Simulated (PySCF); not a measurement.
**C5H5Br2NbO (SMILES [O]=[Nb+]1234([Br])([Br])<-[cH]5[cH]->1[cH]->2[cH-]->3[cH]->45): density, localisation and related maps**

Input file:

```
{"job": {"kind": "uv", "xc": "CAM-B3LYP", "basis": "def2-SVPD", "ip": true, "nstates": 10}, "charge": 0, "multiplicity": 1}
Nb     0.234362     0.001301    -1.313109
C     -1.246326    -0.104579     0.764162
C     -0.515389     1.101615     0.791496
C      0.870660     0.780724     0.861656
C      0.990166    -0.628604     0.873326
C     -0.319471    -1.174806     0.791115
H     -2.326459    -0.198259     0.658723
H     -0.932974     2.105781     0.745196
H      1.695637     1.492255     0.880717
H      1.921768    -1.192117     0.898526
H     -0.566867    -2.234371     0.753456
O      1.826836     0.003010    -1.881603
Br    -0.823732     1.950267    -2.390786
Br    -0.827640    -1.946026    -2.389667
```

Run with:

```sh
OMP_NUM_THREADS=1 python probes_run.py task.json out
```

Geometry: PBE0-D3(BJ)/def2-SVP; core potentials replace the inner electrons of Nb.

All numbers below come from CAM-B3LYP/def2-SVPD, SCF density, gas phase, scalar-relativistic core potentials on the heavy atoms (PySCF).

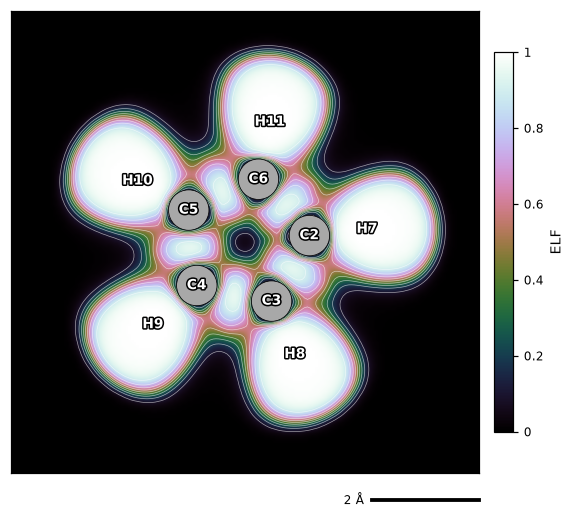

Figure 1. Electron localisation function on the plane of atoms C2, C6 and H11. Grey discs cover the atomic cores.

### Interpret the plot.

The plane passes through C and H nuclei. C–C (1.41 Å): the ELF peaks at about 0.95 between the atoms; localised, covalent bonding. C–H (1.09 Å): the ELF climbs to about 1 towards the hydrogen, as it does in any bond to H: an ordinary covalent bond to hydrogen.

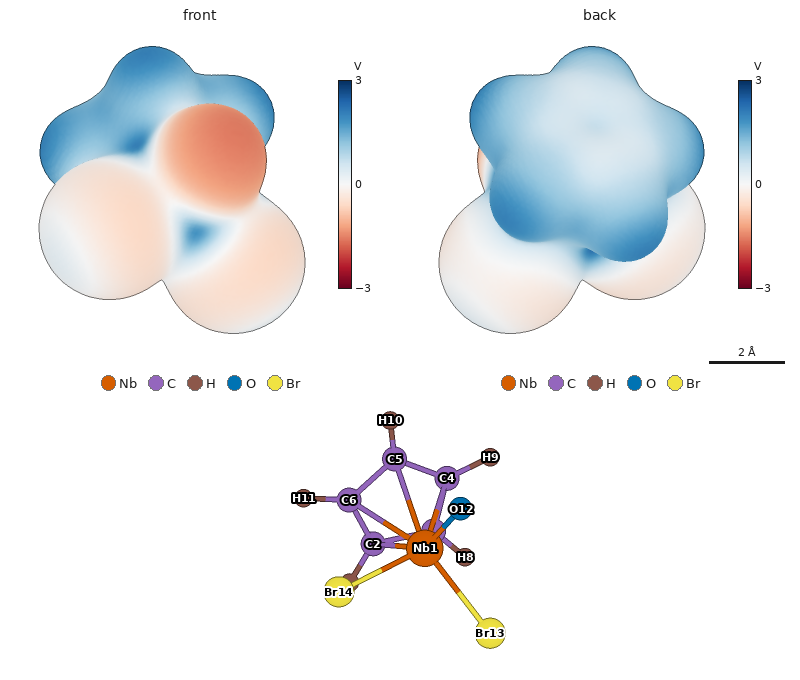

Figure 2. The molecular electrostatic potential painted on the density surface at 0.004 e/bohr³, seen from the front and from behind; red is negative and blue positive. The bare structure is drawn below in the same view.

### Which sites attract a positive test charge, and which a negative one?

A positive charge is drawn to the negative regions and a negative charge to the positive ones. The most negative region (about −1.5 V) lies over O12, the most positive (about +2.0 V) over the H and Nb atoms. Br13 shows a σ-hole: about +0.3 V at the tip opposite its bond, against about −0.3 V on its flanks. Br14 shows a σ-hole: about +0.3 V at the tip opposite its bond, against about −0.3 V on its flanks. O12 is a likely acceptor of a hydrogen bond.

Timing: the TDDFT CAM-B3LYP/def2-SVPD run behind this (14 atoms in its input) took 14 min of wall time on one thread of Arm Neoverse V1, with a peak memory of 1.8 GiB. The host was shared with other jobs, which can slow a run.
